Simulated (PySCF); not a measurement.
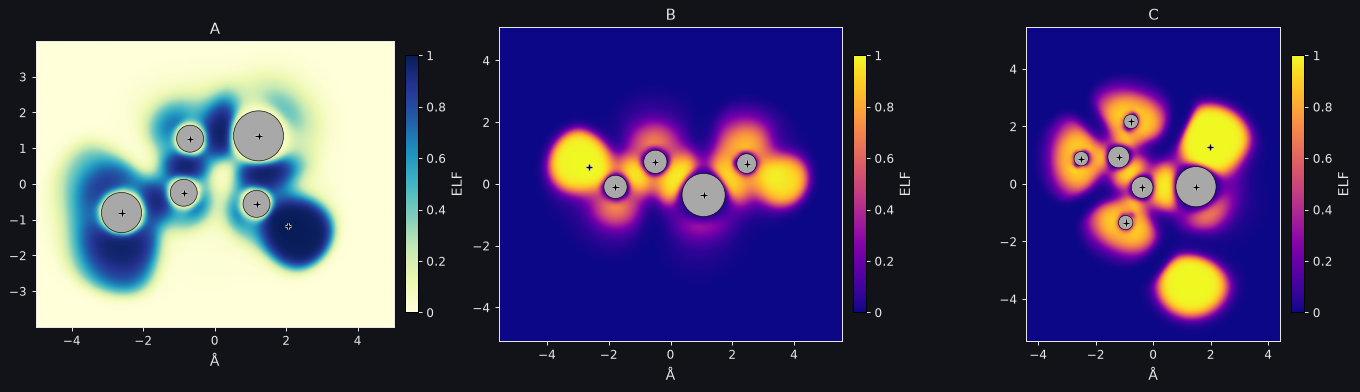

The electron localisation function of 3 systems, each on a plane through atoms (crosses mark nuclei in the plane; grey discs cover the cores).

These are results of PBE0/pcSseg-1, SCF density, gas phase, non-relativistic (PySCF), not measurements.

System 1: C2H5F3SSi2 (SMILES FC(F)=C(F)[SiH2]S[SiH3]), the plane of atoms F1, C2 and F3. Geometry: PBE0-D3(BJ)/def2-SVP.

```xyz
13

F    -2.8504    1.4850    0.7659
C    -2.3959    0.2591    0.7770
F    -3.1302   -0.5222    1.5175
C    -1.3077   -0.1228    0.1001
F    -0.9336   -1.4149    0.2108
Si   -0.1876    0.9667   -0.9347
S     1.6867    1.2630    0.0608
Si    2.3519   -0.7887    0.1891
H    -0.8139    2.3037   -1.0984
H     0.0158    0.2774   -2.2404
H     1.8286   -1.4519    1.4161
H     3.8395   -0.7341    0.2465
H     1.9044   -1.5373   -1.0217
```

System 2: C5H10SSi, the plane of atoms C3, Si4 and C5. Geometry: GFN2-xTB.

| atom | x (Å) | y (Å) | z (Å) |
| --- | --- | --- | --- |
| S | 2.3950 | -0.8456 | -0.8583 |
| C | 0.7527 | -0.2577 | -0.3135 |
| C | -0.0473 | -1.2803 | 0.4835 |
| Si | -1.6387 | -0.2541 | 0.7794 |
| C | -0.7677 | 1.1273 | -0.1992 |
| C | -0.1801 | 0.3245 | -1.3755 |
| C | 0.6431 | 1.0839 | 0.4168 |
| H | 2.8703 | -1.0132 | 0.3742 |
| H | -0.1973 | -2.1886 | -0.0990 |
| H | 0.4809 | -1.5621 | 1.3950 |
| H | -1.8600 | 0.0854 | 2.1837 |
| H | -2.8204 | -0.7863 | 0.1062 |
| H | -1.2187 | 2.0942 | -0.4012 |
| H | 0.3505 | 0.9535 | -2.0895 |
| H | -0.8207 | -0.3754 | -1.9102 |
| H | 0.7441 | 1.0683 | 1.5019 |
| H | 1.3071 | 1.8379 | -0.0042 |

System 3: C2H12N2OSi2, the plane of atoms C1, C2 and Si3. Geometry: GFN2-xTB.

| atom | x (Å) | y (Å) | z (Å) |
| --- | --- | --- | --- |
| C | 2.2524 | 0.2571 | 0.2593 |
| C | 1.0961 | -0.4825 | 0.9236 |
| Si | -0.4038 | -0.7098 | -0.2132 |
| N | -1.6528 | -1.5348 | 0.6437 |
| N | 0.1014 | -1.5420 | -1.6451 |
| O | -1.0493 | 0.7436 | -0.6043 |
| Si | -1.5195 | 2.2538 | -0.2857 |
| H | 1.9165 | 1.2146 | -0.1330 |
| H | 2.6576 | -0.3251 | -0.5655 |
| H | 3.0576 | 0.4410 | 0.9698 |
| H | 0.7838 | 0.0729 | 1.8084 |
| H | 1.4503 | -1.4515 | 1.2731 |
| H | -2.5912 | -1.4535 | 0.2886 |
| H | -1.4791 | -2.4799 | 0.9402 |
| H | 0.9165 | -1.2021 | -2.1293 |
| H | -0.6044 | -1.7900 | -2.3206 |
| H | -0.3661 | 3.0193 | 0.1938 |
| H | -1.9956 | 2.7431 | -1.5797 |
| H | -2.5804 | 2.2351 | 0.7215 |

Match each panel to its system.

Answer. Panel A is system 2, C5H10SSi: the plane holds S, C, Si and H. C–C (1.52 Å): the ELF peaks at about 0.95 between the atoms; localised, covalent bonding. Panel B is system 3, C2H12N2OSi2: the plane holds C, Si, N and H. C–C (1.52 Å): the ELF peaks at about 0.95 between the atoms: localised, covalent bonding. Panel C is system 1, C2H5F3SSi2: the plane holds F, C, Si and H. C–F (1.30 Å): the ELF peaks at about 0.85 between the atoms, as expected for a polar covalent bond.

Time and hardware: 3 timed runs behind this (PBE0/pcSseg-1 NMR shielding; inputs of 13 to 19 atoms) took 64 to 73 s of wall time each, on one thread of Arm Neoverse N1. The hosts were shared, so the times are rough.
